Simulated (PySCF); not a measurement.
**Run report: Si4NH11S, NMR shielding calculation**

System: Si4NH11S, SMILES [SiH3]S[SiH2]N([SiH3])[SiH3].
Method: GIAO PBE0/pcSseg-1 NMR shielding, non-relativistic, gas phase (PySCF 2.14.0).

The geometry comes from this level: GFN2-xTB. It belongs to a series of runs on one base structure; here: PBE0/pcSseg-1; aux def2-universal-jkfit. Figures and captions count atoms from 1; the log counts them from 0 in places.

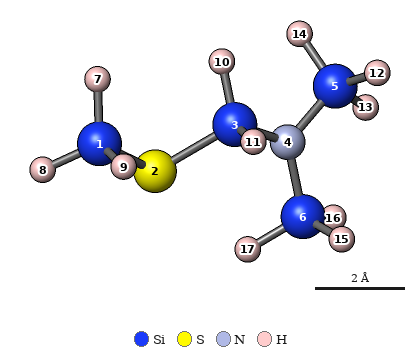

**Figure 1.** The structure as given in the input (ball-and-stick view, seen at a tilt; atoms are numbered from 1 in the order of the input). Bond lengths as drawn: H–Si 1.45 to 1.47 Å, N–Si 1.73 to 1.75 Å and S–Si 2.14 Å.

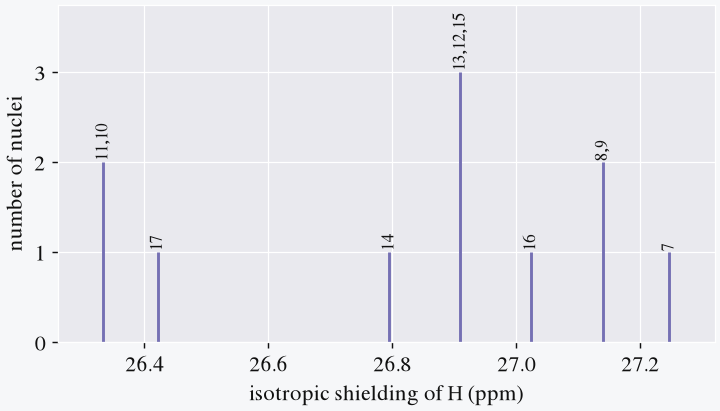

**Figure 2.** Isotropic shieldings of the hydrogen nuclei in this fixed geometry, labelled by atom number; shielding grows to the right, so chemical shift grows to the left. The least shielded is H11 (26.3 ppm), the most shielded H7 (27.2 ppm).

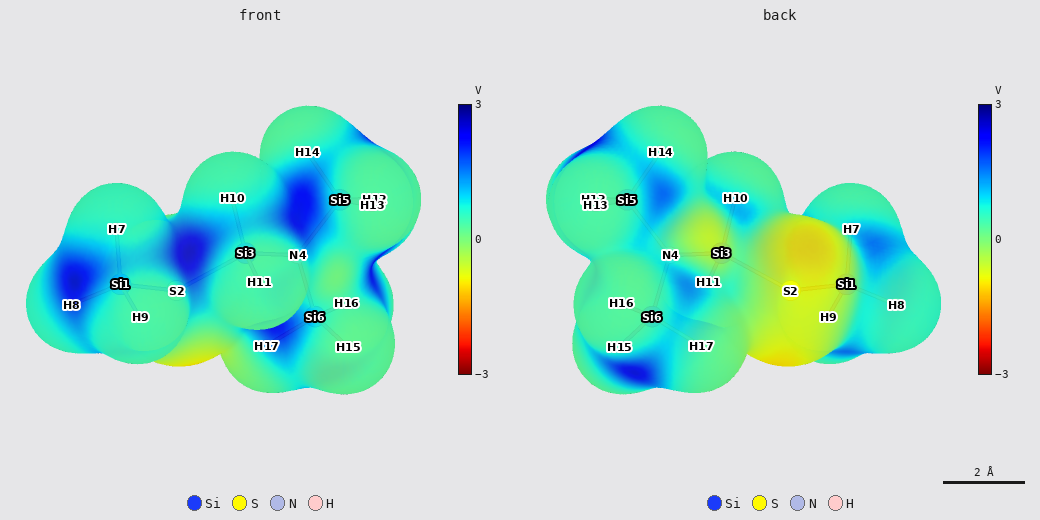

**Figure 3.** The electrostatic potential painted on the density surface at 0.004 e/bohr³, seen at a tilt and from behind; the colour scale runs from red (negative) to blue (positive). Its dipole moment is 1.12 D.

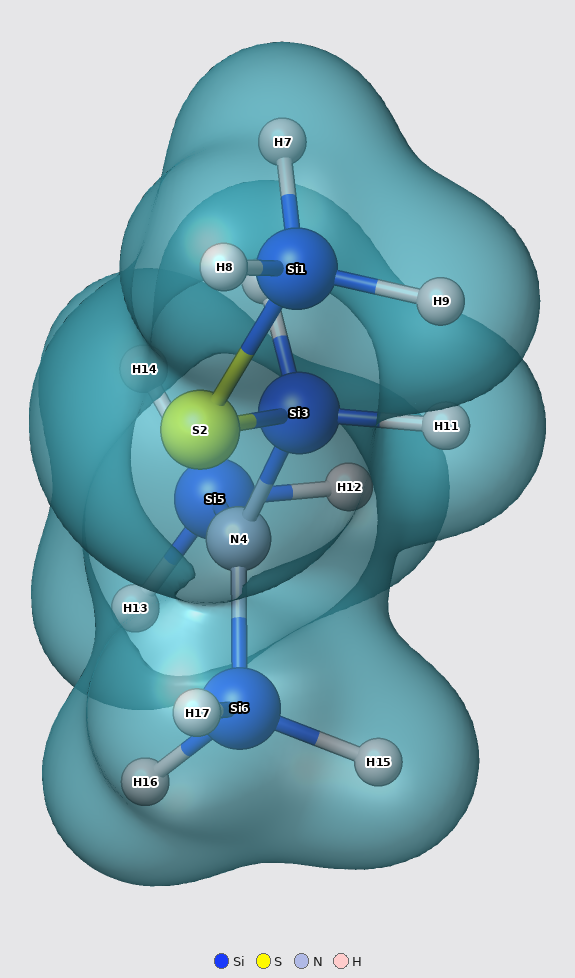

**Figure 4.** Isosurface of the total electron density at 0.05 e/Å³ (cyan), seen at an oblique angle. At this value the surface is in one piece. On the grid the lowest density along these lines, outside the cores, is 0.91 e/Å³ (Si–N, 1.73 Å), 0.65 e/Å³ (Si–S, 2.14 Å) and 0.83 e/Å³ (Si–H, 1.45 Å).

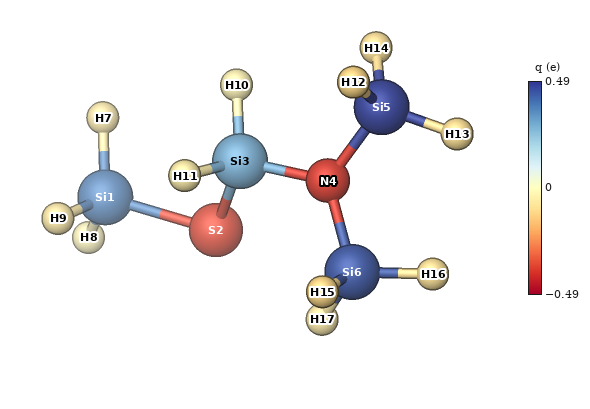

**Figure 5.** ESP-fitted charges, as the colour of each atom (ball-and-stick view, seen at a tilt; atoms are numbered from 1 in the order of the input). By element: Si +0.30 to +0.47, S −0.36, N −0.38 and H −0.11 to −0.03 e.

These pictures come from the run below.

Input file:
```
{"job": {"kind": "nmr", "xc": "PBE0", "basis": "pcSseg-1", "pop": true, "scf": {"aux": "def2-universal-jkfit"}}, "charge": 0, "multiplicity": 1}
Si     3.458114    -0.266135    -1.106563
S      1.507987     0.581676    -1.347017
Si     0.416295    -0.467039     0.164316
N     -1.211694     0.103621     0.176871
Si    -2.481097    -1.058895     0.465390
Si    -1.518842     1.826606     0.291140
H      3.367941    -1.718700    -1.202345
H      4.214443     0.320392    -2.198441
H      3.979814     0.112832     0.202256
H      0.432817    -1.883106    -0.179579
H      1.082236    -0.232885     1.446626
H     -2.454801    -1.457498     1.876894
H     -3.744544    -0.416833     0.123071
H     -2.225871    -2.221404    -0.382596
H     -1.363839     2.233223     1.693434
H     -2.894928     2.026194    -0.153469
H     -0.571028     2.529982    -0.560549
```

The first line tells a small driver script what to run in PySCF; the rest is the geometry in Å.

Command:
```bash
OMP_NUM_THREADS=1 python <driver script> task.json out
```

Output:
```
final grid: 129536 points
cycle   1  E = -1616.7970246473  dE =  2.141e-01  |g| = 4.921e-01  |ddm| = 3.760e+00
cycle   2  E = -1616.7348615001  dE =  6.216e-02  |g| = 7.123e-01  |ddm| = 1.147e+00
cycle   3  E = -1616.8498565789  dE = -1.150e-01  |g| = 8.453e-02  |ddm| = 7.406e-01
cycle   4  E = -1616.8513597729  dE = -1.503e-03  |g| = 3.113e-02  |ddm| = 1.282e-01
cycle   5  E = -1616.8516076102  dE = -2.478e-04  |g| = 6.209e-03  |ddm| = 4.902e-02
cycle   6  E = -1616.8516167821  dE = -9.172e-06  |g| = 1.008e-03  |ddm| = 1.064e-02
cycle   7  E = -1616.8516170899  dE = -3.078e-07  |g| = 2.051e-04  |ddm| = 1.685e-03
cycle   8  E = -1616.8516171013  dE = -1.138e-08  |g| = 5.444e-05  |ddm| = 3.346e-04
cycle   9  E = -1616.8516171022  dE = -8.699e-10  |g| = 1.469e-05  |ddm| = 9.066e-05
converged SCF energy = -1616.8516171022

GIAO shielding tensors (ppm)
atom      isotropic    diamagn.    paramagn.     s11        s22        s33       span
  0 Si     413.944     879.728    -465.785    374.422    408.057    459.351     84.929
  1 S      810.184    1062.530    -252.346    732.620    833.806    864.125    131.505
  2 Si     366.447     882.755    -516.308    317.437    363.560    418.345    100.908
  3 N      266.995     332.864     -65.869    243.695    271.114    286.176     42.481
  4 Si     392.762     879.975    -487.213    340.369    368.555    469.362    128.993
  5 Si     398.243     880.633    -482.390    355.088    373.611    466.031    110.943
  6 H       27.247      28.987      -1.740     23.142     25.486     33.113      9.971
  7 H       27.115      28.493      -1.377     23.161     24.740     33.445     10.284
  8 H       27.164      28.995      -1.831     22.931     25.332     33.228     10.297
  9 H       26.353      32.365      -6.012     21.654     26.574     30.830      9.177
 10 H       26.314      32.149      -5.835     21.866     25.835     31.243      9.377
 11 H       26.922      29.012      -2.090     23.097     24.639     33.029      9.932
 12 H       26.875      29.376      -2.500     23.208     25.510     31.909      8.702
 13 H       26.795      29.629      -2.834     22.892     25.653     31.840      8.948
 14 H       26.932      29.599      -2.667     23.423     24.425     32.949      9.526
 15 H       27.023      30.026      -3.002     23.371     25.517     32.183      8.811
 16 H       26.422      30.343      -3.921     21.053     28.281     29.930      8.877
```

Results in brief:

```tsv
quantity	value
outcome	converged
total energy	−1616.851617 hartree
HOMO	−7.32 eV
LUMO	−0.37 eV
dipole moment	1.12 D
isotropic shielding, Si	366.4 to 413.9 ppm
isotropic shielding, S	810.2 ppm
isotropic shielding, N	267.0 ppm
isotropic shielding, H	26.3 to 27.2 ppm
hardware	1 CPU thread, shared host
wall time	33 s
peak memory	0.84 GiB
```

Remarks:

Settings chosen away from the usual ones: PBE0/pcSseg-1; aux def2-universal-jkfit.

Hardware: one thread of Arm Neoverse V2. The machine was shared with other jobs.
